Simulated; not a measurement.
# Work function of K(111): what the settings cost and change, part 2 of 2

Aim: the work function of K(111) against thickness and vacuum, with the cost.

Plane-wave DFT, PBE, built-in PAW.

So far, work function, upper face (eV): step 2 (slab, setting 1 layer) 2.39; step 4 (slab, 3 atoms) 2.13; step 5 (slab, 4 atoms) 2.29; step 6 (slab, 5 atoms) 2.22.

**7. Slab, 6 atoms**

System of this step: K(111). The cell holds 6 atoms: 6 K. Cell: a = 7.396 Å, b = 7.396 Å, c = 25.549 Å, α = 90.0°, β = 90.0°, γ = 60.0°. Vacuum lies along c.

The input, input.yaml:

```yaml
crystal:
  lattice:
    - [7.3963369312, 0.0, 0.0]
    - [3.6981684656, 6.4054156774, 0.0]
    - [0.0, 0.0, 25.5488547697]
  atoms:
    - { symbol: K, position: [0.3333333333, 0.3333333333, 0.3522662789] }
    - { symbol: K, position: [0.6666666667, 0.6666666667, 0.4113597673] }
    - { symbol: K, position: [0.0, 0.0, 0.4704532558] }
    - { symbol: K, position: [0.3333333333, 0.3333333333, 0.5295467442] }
    - { symbol: K, position: [0.6666666667, 0.6666666667, 0.5886402327] }
    - { symbol: K, position: [0.0, 0.0, 0.6477337211] }
kpoints:
  mp_grid: { grid: [7, 7, 1] }
hamiltonian:
  xc: pbe
scf:
  occupations: { method: fermi_dirac, width: 0.1 }
  convergence: { dr2_threshold: 1.0e-09 }
efield:
  axis: 3
  dipole_correction: true
  ramp_position: 0.97
  ramp_width: 0.06
output:
  write_potential: true
  write_density: true
  volumetric_format: npy
```

Run with:

```console
$ dft run input.yaml --threads 2 --pin off --max-ram 3072MiB --backend cpu --events-out ev --progress --plain --runs-dir out
```

Numbers of over 12 decimals in the logs are rounded to 6 here.

What it wrote:

```text
[...]
Crystal: 6 atoms, lattice volume = 1210.418 Å³
Basis set: ecut = 420 eV, 23761 PW (Γ)
Bands: 33, of which v1, the nominal top of the filled ones, is band 27 counted from 1 (26 counted from 0)
Symmetry: 6 space group operations
k-points: 8 of 49 (time reversal used)
[...]
k-point 1: bands = [... 23 lower, -16.3184, -2.5233, -1.7168, -0.6911, 0.0606, 0.2430, 0.4166, 0.4918, ... 2 higher]
  k-point 2: bands = [... 23 lower, -16.3176, -2.2724, -1.4844, -0.6558, -0.4924, 0.0387, 0.2599, 0.2740, ... 2 higher]
  k-point 7: bands = [... 23 lower, -16.3171, -1.6320, -1.1232, -1.1100, -0.8326, -0.3709, -0.3479, 0.1149, ... 2 higher]
[key lines of the parts left out:]
SCF converged after 10 iterations
Free energy (F): -9225.985055 eV
Fermi energy:    -0.693722 eV
Dipole field:    D = -0.000000 V/Å  (p = -0.000001 e·Å, saw-weighted, corrected)
Work function:   Φ+ = 2.1901 eV   Φ− = 2.1901 eV
```

The job ended after 60 s (2 threads of Arm Neoverse N1, shared host; peak memory 1.1 GiB).

The work function is 2.190 eV, -0.026 eV from the run “5 layers”, at 1.4 times its CPU time.

**8. Run, 8 atoms**

System of this step: K(111). The cell holds 8 atoms: 8 K. Its edges and angles: a = 7.396 Å, b = 7.396 Å, c = 28.568 Å, α = 90.0°, β = 90.0°, γ = 60.0°. Vacuum lies along c.

input.yaml, the sections that differ from step 7:

```yaml
crystal:
  lattice:
    - [7.3963369312, 0.0, 0.0]
    - [3.6981684656, 6.4054156774, 0.0]
    - [0.0, 0.0, 28.5683966775]
  atoms:
    - { symbol: K, position: [0.6666666667, 0.6666666667, 0.3150334302] }
    - { symbol: K, position: [0.0, 0.0, 0.3678810216] }
    - { symbol: K, position: [0.3333333333, 0.3333333333, 0.4207286129] }
    - { symbol: K, position: [0.6666666667, 0.6666666667, 0.4735762043] }
    - { symbol: K, position: [0.0, 0.0, 0.5264237957] }
    - { symbol: K, position: [0.3333333333, 0.3333333333, 0.5792713871] }
    - { symbol: K, position: [0.6666666667, 0.6666666667, 0.6321189784] }
    - { symbol: K, position: [0.0, 0.0, 0.6849665698] }
# kpoints, hamiltonian, scf, efield, output: as in step 7
```

What it wrote:

```text
[...]
Crystal: 8 atoms, lattice volume = 1353.474 Å³
Basis set: ecut = 420 eV, 26531 PW (Γ)
Bands: 44, of which v1, the nominal top of the filled ones, is band 36 counted from 1 (35 counted from 0)
Symmetry: 6 space group operations
k-points: 8 of 49 (time reversal used)
[...]
k-point 1: bands = [... 32 lower, -2.3608, -1.8186, -1.0236, -0.1676, 0.2402, 0.5983, 0.6161, 0.6469, ... 4 higher]
  k-point 2: bands = [... 32 lower, -2.1083, -1.5769, -0.8053, -0.4855, -0.0463, 0.0616, 0.3885, 0.4555, ... 4 higher]
  k-point 7: bands = [... 32 lower, -1.4642, -0.9799, -0.9362, -0.9055, -0.4982, -0.3582, -0.2170, 0.2193, ... 4 higher]
[key lines of the parts left out:]
SCF converged after 9 iterations
Free energy (F): -12301.585055 eV
Fermi energy:    -0.429760 eV
Dipole field:    D = -0.000000 V/Å  (p = -0.000001 e·Å, saw-weighted, corrected)
Work function:   Φ+ = 2.2012 eV   Φ− = 2.2012 eV
```

Run time: 81 s. Hardware: 2 threads; peak memory 1.3 GiB.

The work function is 2.201 eV, +0.011 eV from the run “6 layers”, at 1.4 times its CPU time.

**9. Slab, 10 atoms**

System of this step: K(111). The cell holds 10 atoms: 10 K. Cell: a = 7.396 Å, b = 7.396 Å, c = 31.588 Å, α = 90.0°, β = 90.0°, γ = 60.0°. Vacuum lies along c.

input.yaml, the sections that differ from step 8:

```yaml
crystal:
  lattice:
    - [7.3963369312, 0.0, 0.0]
    - [3.6981684656, 6.4054156774, 0.0]
    - [0.0, 0.0, 31.5879385854]
  atoms:
    - { symbol: K, position: [0.0, 0.0, 0.2849188774] }
    - { symbol: K, position: [0.3333333333, 0.3333333333, 0.3327146824] }
    - { symbol: K, position: [0.6666666667, 0.6666666667, 0.3805104874] }
    - { symbol: K, position: [0.0, 0.0, 0.4283062925] }
    - { symbol: K, position: [0.3333333333, 0.3333333333, 0.4761020975] }
    - { symbol: K, position: [0.6666666667, 0.6666666667, 0.5238979025] }
    - { symbol: K, position: [0.0, 0.0, 0.5716937075] }
    - { symbol: K, position: [0.3333333333, 0.3333333333, 0.6194895126] }
    - { symbol: K, position: [0.6666666667, 0.6666666667, 0.6672853176] }
    - { symbol: K, position: [0.0, 0.0, 0.7150811226] }
# kpoints, hamiltonian, scf, efield, output: as in step 8
```

What it wrote:

```text
[...]
Crystal: 10 atoms, lattice volume = 1496.530 Å³
Basis set: ecut = 420 eV, 29301 PW (Γ)
Bands: 55, of which v1, the nominal top of the filled ones, is band 45 counted from 1 (44 counted from 0)
Symmetry: 6 space group operations
k-points: 8 of 49 (time reversal used)
[...]
k-point 1: bands = [... 41 lower, -1.8214, -1.2253, -0.5067, 0.2244, 0.4046, 0.6896, 0.7923, 0.8386, ... 6 higher]
  k-point 2: bands = [... 41 lower, -1.5756, -0.9936, -0.3361, -0.2933, 0.0089, 0.3895, 0.5218, 0.5661, ... 6 higher]
  k-point 7: bands = [... 41 lower, -0.9508, -0.7862, -0.7605, -0.4532, -0.4329, -0.3461, 0.0761, 0.1495, ... 6 higher]
[key lines of the parts left out:]
SCF converged after 9 iterations
Free energy (F): -15377.171487 eV
Fermi energy:    -0.230851 eV
Dipole field:    D = -0.000000 V/Å  (p = -0.000001 e·Å, saw-weighted, corrected)
Work function:   Φ+ = 2.2358 eV   Φ− = 2.2358 eV
```

Elapsed: 2 min, on 2 threads; peak memory 1.6 GiB.

The work function is 2.236 eV, +0.035 eV from the run “8 layers”, at 1.5 times its CPU time.

**10. Run, 13 atoms**

System of this step: K(111). The cell holds 13 atoms: 13 K. Cell: a = 7.396 Å, b = 7.396 Å, c = 36.117 Å, α = 90.0°, β = 90.0°, γ = 60.0°. Vacuum lies along c.

input.yaml, the sections that differ from step 9:

```yaml
crystal:
  lattice:
    - [7.3963369312, 0.0, 0.0]
    - [3.6981684656, 6.4054156774, 0.0]
    - [0.0, 0.0, 36.1172514472]
  atoms:
    - { symbol: K, position: [0.0, 0.0, 0.2491883972] }
    - { symbol: K, position: [0.3333333333, 0.3333333333, 0.290990331] }
    - { symbol: K, position: [0.6666666667, 0.6666666667, 0.3327922648] }
    - { symbol: K, position: [0.0, 0.0, 0.3745941986] }
    - { symbol: K, position: [0.3333333333, 0.3333333333, 0.4163961324] }
    - { symbol: K, position: [0.6666666667, 0.6666666667, 0.4581980662] }
    - { symbol: K, position: [0.0, 0.0, 0.5] }
    - { symbol: K, position: [0.3333333333, 0.3333333333, 0.5418019338] }
    - { symbol: K, position: [0.6666666667, 0.6666666667, 0.5836038676] }
    - { symbol: K, position: [0.0, 0.0, 0.6254058014] }
    - { symbol: K, position: [0.3333333333, 0.3333333333, 0.6672077352] }
    - { symbol: K, position: [0.6666666667, 0.6666666667, 0.709009669] }
    - { symbol: K, position: [0.0, 0.0, 0.7508116028] }
# kpoints, hamiltonian, scf, efield, output: as in step 9
```

What it wrote:

```text
[...]
Crystal: 13 atoms, lattice volume = 1711.113 Å³
Basis set: ecut = 420 eV, 33589 PW (Γ)
Bands: 72, of which v1, the nominal top of the filled ones, is band 59 counted from 1 (58 counted from 0)
Symmetry: 6 space group operations
k-points: 8 of 49 (time reversal used)
[...]
k-point 1: bands = [... 55 lower, -0.8170, -0.2239, 0.3866, 0.6343, 0.8184, 0.9661, 1.0338, 1.0664, ... 9 higher]
  k-point 2: bands = [... 55 lower, -0.5899, -0.1085, -0.0137, 0.1110, 0.4446, 0.5776, 0.7613, 0.8705, ... 9 higher]
  k-point 7: bands = [... 55 lower, -0.5440, -0.4822, -0.3464, -0.2995, -0.0137, 0.0031, 0.0898, 0.4619, ... 9 higher]
[key lines of the parts left out:]
SCF converged after 10 iterations
Free energy (F): -19990.558070 eV
Fermi energy:    0.042448 eV
Dipole field:    D = -0.000000 V/Å  (p = -0.000001 e·Å, saw-weighted, corrected)
Work function:   Φ+ = 2.2239 eV   Φ− = 2.2239 eV
```

Elapsed: 3.2 min, on 2 threads; peak memory 2.1 GiB; 5.6 min of CPU time.

The work function is 2.224 eV, -0.012 eV from the run “10 layers”, at 1.7 times its CPU time.

**11. Slab, 11 atoms**

System of this step: K(111). The cell holds 11 atoms: 11 K. Cell: a = 7.396 Å, b = 7.396 Å, c = 25.098 Å, α = 90.0°, β = 90.0°, γ = 60.0°. Vacuum lies along c.

input.yaml, the sections that differ from step 10:

```yaml
crystal:
  lattice:
    - [7.3963369312, 0.0, 0.0]
    - [3.6981684656, 6.4054156774, 0.0]
    - [0.0, 0.0, 25.0977095393]
  atoms:
    - { symbol: K, position: [0.6666666667, 0.6666666667, 0.1992213669] }
    - { symbol: K, position: [0.0, 0.0, 0.2593770935] }
    - { symbol: K, position: [0.3333333333, 0.3333333333, 0.3195328201] }
    - { symbol: K, position: [0.6666666667, 0.6666666667, 0.3796885468] }
    - { symbol: K, position: [0.0, 0.0, 0.4398442734] }
    - { symbol: K, position: [0.3333333333, 0.3333333333, 0.5] }
    - { symbol: K, position: [0.6666666667, 0.6666666667, 0.5601557266] }
    - { symbol: K, position: [0.0, 0.0, 0.6203114532] }
    - { symbol: K, position: [0.3333333333, 0.3333333333, 0.6804671799] }
    - { symbol: K, position: [0.6666666667, 0.6666666667, 0.7406229065] }
    - { symbol: K, position: [0.0, 0.0, 0.8007786331] }
# kpoints, hamiltonian, scf, efield, output: as in step 10
```

What it wrote:

```text
[...]
Crystal: 11 atoms, lattice volume = 1189.044 Å³
Basis set: ecut = 420 eV, 23351 PW (Γ)
Bands: 61, of which v1, the nominal top of the filled ones, is band 50 counted from 1 (49 counted from 0)
Symmetry: 6 space group operations
k-points: 8 of 49 (time reversal used)
[...]
k-point 0: bands = [... 46 lower, -0.6878, -0.0265, 0.6383, 1.3894, 1.7903, 1.7938, 1.7938, 1.8189, ... 7 higher]
  k-point 1: bands = [... 46 lower, -0.6081, 0.0474, 0.7056, 1.1625, 1.4073, 1.4517, 1.5557, 1.6005, ... 7 higher]
  k-point 2: bands = [... 46 lower, -0.3726, 0.2629, 0.4264, 0.7124, 0.9013, 1.1473, 1.3057, 1.3930, ... 7 higher]
  k-point 7: bands = [... 46 lower, -0.0290, -0.0088, 0.2150, 0.2694, 0.3199, 0.6906, 0.8062, 0.8464, ... 7 higher]
[key lines of the parts left out:]
SCF converged after 10 iterations
Free energy (F): -16914.970002 eV
Fermi energy:    0.548809 eV
Dipole field:    D = -0.000000 V/Å  (p = -0.000003 e·Å, saw-weighted, corrected)
Work function:   Φ+ = 2.1797 eV (in doubt: plateau slope 6.2e-2 eV/Å)   Φ− = 2.1837 eV (in doubt: plateau slope 5.0e-2 eV/Å)
```

The job ended after 1.8 min (2 threads; peak memory 1.4 GiB; 3 min of CPU time).

The work function is 2.180 eV. The program marks this work function as in doubt.

**12. Slab, 11 atoms (run 2)**

The cell differs from the one that the last finished run ended in (c 25.098 → 29.098 Å).

input.yaml, the sections that differ from step 11:

```yaml
crystal:
  lattice:
    - [7.3963369312, 0.0, 0.0]
    - [3.6981684656, 6.4054156774, 0.0]
    - [0.0, 0.0, 29.0977095393]
  atoms:
    - { symbol: K, position: [0.6666666667, 0.6666666667, 0.2405687633] }
    - { symbol: K, position: [0.0, 0.0, 0.2924550107] }
    - { symbol: K, position: [0.3333333333, 0.3333333333, 0.344341258] }
    - { symbol: K, position: [0.6666666667, 0.6666666667, 0.3962275053] }
    - { symbol: K, position: [0.0, 0.0, 0.4481137527] }
    - { symbol: K, position: [0.3333333333, 0.3333333333, 0.5] }
    - { symbol: K, position: [0.6666666667, 0.6666666667, 0.5518862473] }
    - { symbol: K, position: [0.0, 0.0, 0.6037724947] }
    - { symbol: K, position: [0.3333333333, 0.3333333333, 0.655658742] }
    - { symbol: K, position: [0.6666666667, 0.6666666667, 0.7075449893] }
    - { symbol: K, position: [0.0, 0.0, 0.7594312367] }
# kpoints, hamiltonian, scf, efield, output: as in step 11
```

What it wrote:

```text
[...]
Crystal: 11 atoms, lattice volume = 1378.551 Å³
Basis set: ecut = 420 eV, 27109 PW (Γ)
Bands: 61, of which v1, the nominal top of the filled ones, is band 50 counted from 1 (49 counted from 0)
Symmetry: 6 space group operations
k-points: 8 of 49 (time reversal used)
[...]
k-point 0: bands = [... 46 lower, -1.0655, -0.4117, 0.2821, 0.9547, 1.4143, 1.4143, 1.4395, 1.4395, ... 7 higher]
  k-point 1: bands = [... 46 lower, -0.9857, -0.3379, 0.3491, 0.7831, 1.0148, 1.0313, 1.1763, 1.2211, ... 7 higher]
  k-point 2: bands = [... 46 lower, -0.7503, -0.1222, 0.0470, 0.3328, 0.5427, 0.7697, 0.9266, 1.0136, ... 7 higher]
  k-point 7: bands = [... 46 lower, -0.4083, -0.3882, -0.1636, -0.1097, -0.0599, 0.3125, 0.4279, 0.4622, ... 7 higher]
[key lines of the parts left out:]
SCF converged after 10 iterations
Free energy (F): -16914.972258 eV
Fermi energy:    0.169859 eV
Dipole field:    D = 0.000000 V/Å  (p = 0.000000 e·Å, saw-weighted, corrected)
Work function:   Φ+ = 2.2044 eV   Φ− = 2.2044 eV
```

Wall time 2 min (2 threads); peak memory 1.6 GiB.

The work function is 2.204 eV, +0.025 eV from the run “11 layer, 10 Å of vacuum”, at 1.2 times its CPU time.

**13. Run, 11 atoms**

The cell differs from the one that the last finished run ended in (c 29.098 → 41.098 Å).

input.yaml, the sections that differ from step 12:

```yaml
crystal:
  lattice:
    - [7.3963369312, 0.0, 0.0]
    - [3.6981684656, 6.4054156774, 0.0]
    - [0.0, 0.0, 41.0977095393]
  atoms:
    - { symbol: K, position: [0.6666666667, 0.6666666667, 0.3163193313] }
    - { symbol: K, position: [0.0, 0.0, 0.3530554651] }
    - { symbol: K, position: [0.3333333333, 0.3333333333, 0.3897915988] }
    - { symbol: K, position: [0.6666666667, 0.6666666667, 0.4265277325] }
    - { symbol: K, position: [0.0, 0.0, 0.4632638663] }
    - { symbol: K, position: [0.3333333333, 0.3333333333, 0.5] }
    - { symbol: K, position: [0.6666666667, 0.6666666667, 0.5367361337] }
    - { symbol: K, position: [0.0, 0.0, 0.5734722675] }
    - { symbol: K, position: [0.3333333333, 0.3333333333, 0.6102084012] }
    - { symbol: K, position: [0.6666666667, 0.6666666667, 0.6469445349] }
    - { symbol: K, position: [0.0, 0.0, 0.6836806687] }
# kpoints, hamiltonian, scf, efield, output: as in step 12
```

What it wrote:

```text
[...]
Crystal: 11 atoms, lattice volume = 1947.070 Å³
Basis set: ecut = 420 eV, 38153 PW (Γ)
Bands: 61, of which v1, the nominal top of the filled ones, is band 50 counted from 1 (49 counted from 0)
Symmetry: 6 space group operations
k-points: 8 of 49 (time reversal used)
[...]
k-point 1: bands = [... 46 lower, -1.6796, -1.0320, -0.3430, 0.0892, 0.3138, 0.3365, 0.4824, 0.5271, ... 7 higher]
  k-point 2: bands = [... 46 lower, -1.4441, -0.8164, -0.6470, -0.3611, -0.1496, 0.0759, 0.2327, 0.3196, ... 7 higher]
  k-point 7: bands = [... 46 lower, -1.1022, -1.0821, -0.8574, -0.8036, -0.7538, -0.3814, -0.2660, -0.2319, ... 7 higher]
[key lines of the parts left out:]
SCF converged after 10 iterations
Free energy (F): -16914.972397 eV
Fermi energy:    -0.523997 eV
Dipole field:    D = 0.000000 V/Å  (p = 0.000000 e·Å, saw-weighted, corrected)
Work function:   Φ+ = 2.2061 eV   Φ− = 2.2061 eV
```

Elapsed: 3 min, on 2 threads; peak memory 2.2 GiB; 5.3 min of CPU time.

The work function is 2.206 eV, +0.002 eV from the run “11 layer, 14 Å of vacuum”, at 1.5 times its CPU time.

**14. Comparing the runs**

Times are for 2 threads of Arm Neoverse N1, shared host. Results by setting:

```tsv
no.	setting	work function, upper face (eV)	time	memory (GiB)
1	1 layer	2.393	16 s	0.61
2	3 layers	2.134	28 s	0.73
3	4 layers	2.289	35 s	0.86
4	5 layers	2.216	44 s	0.96
5	6 layers	2.190	60 s	1.1
6	8 layers	2.201	81 s	1.3
7	10 layers	2.236	2 min	1.6
8	13 layers	2.224	3.2 min	2.1
9	11 layer, 10 Å of vacuum	2.180	1.8 min	1.4
10	11 layer, 14 Å of vacuum	2.204	2 min	1.6
11	11 layer, 26 Å of vacuum	2.206	3 min	2.2
```

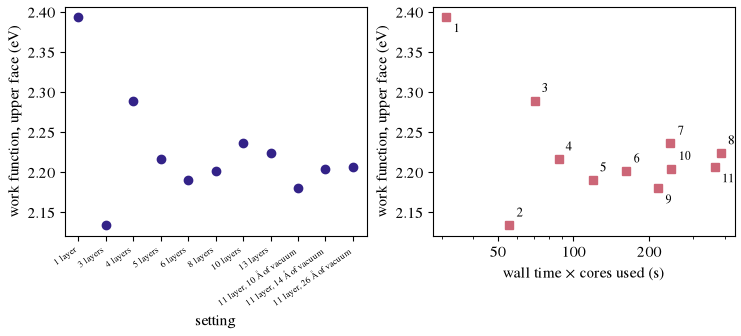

The series as plots; the last panel sets the first result against cost, with the runs numbered as in the table.

**15. A changed input**

System of this step: K(111) monolayer. The cell holds 1 atom: 1 K. Cell: a = 7.396 Å, b = 7.396 Å, c = 18.000 Å, α = 90.0°, β = 90.0°, γ = 60.0°. Vacuum lies along c.

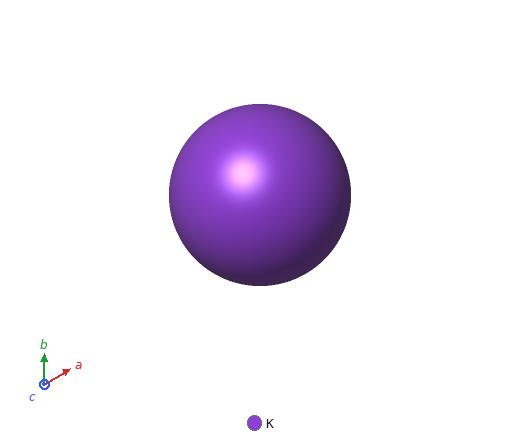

The cell of this step (potassium purple).

An input spoilt on purpose, to show how the run answers: it repeats the earlier run “1 layer” with efield.amplitude to 0 and efield.dipole_correction from true to false, and scf.max_iter set to 75; its output block differs too.

input.yaml, the sections that differ from step 13:

```yaml
crystal:
  lattice:
    - [7.3963369312, 0.0, 0.0]
    - [3.6981684656, 6.4054156774, 0.0]
    - [0.0, 0.0, 18.0]
  atoms:
    - { symbol: K, position: [0.6666666667, 0.6666666667, 0.5] }
scf:
  occupations: { method: fermi_dirac, width: 0.1 }
  convergence: { dr2_threshold: 1.0e-09 }
  max_iter: 75
efield:
  axis: 3
  dipole_correction: false
  ramp_position: 0.97
  ramp_width: 0.06
  amplitude: 0
# kpoints, hamiltonian, output: as in step 13
```

What it wrote:

```text
Error: invalid value for `efield.amplitude`: is zero with dipole_correction: false — the section would apply nothing; set a non-zero amplitude, enable dipole_correction, or remove the block
```

Wall time 0.02 s (2 threads); peak memory 0.12 GiB.

The program refused the input before any cycle.

The program's message: “Error: invalid value for `efield.amplitude`: is zero with dipole_correction: false — the section would apply nothing; set a non-zero amplitude, enable dipole_correction, or remove the block”

The fault put into the input: a field block that applies nothing.

**16. Results**

| Item | Value |
| --- | --- |
| work function, 1 layer | 2.393 eV |
| work function, 3 layers | 2.134 eV |
| work function, 6 layers | 2.190 eV |
| work function, 13 layers | 2.224 eV |

**Reading.** The thickest slab gives 2.22 eV, and the settings tried spread the value from 2.13 to 2.39 eV. At 18 Å of vacuum, the slabs from 5 layers on stay within 0.04 eV of the thickest. Going from 10 to 26 Å of vacuum moves it by 0.026 eV. The program marks the value as in doubt in “11 layer, 10 Å of vacuum”. The ladder's slabs use the tabulated experimental lattice constant (two decimals; a low-temperature value for the alkali metals). In 2 runs of the series (11 layer, 10 Å of vacuum and 11 layer, 14 Å of vacuum) the program warns that electrons reach the sawtooth's ramp, which makes dipole and work function less sure.

[Logs are printed without paths, hosts, clocks, repeated set-up lines and the standing remarks that a program may print on its own settings, such as how far it seeks lower states.]

[Hosts, paths, dates, database ids (printed as entryN), source tags and the programs' standing remarks are cut or masked in the printed files.]

[Maps of the electrostatic potential energy from the program leave out the sawtooth potential of an applied field or a dipole correction, so their vacuum need not be flat; planar profiles and work functions include it.]
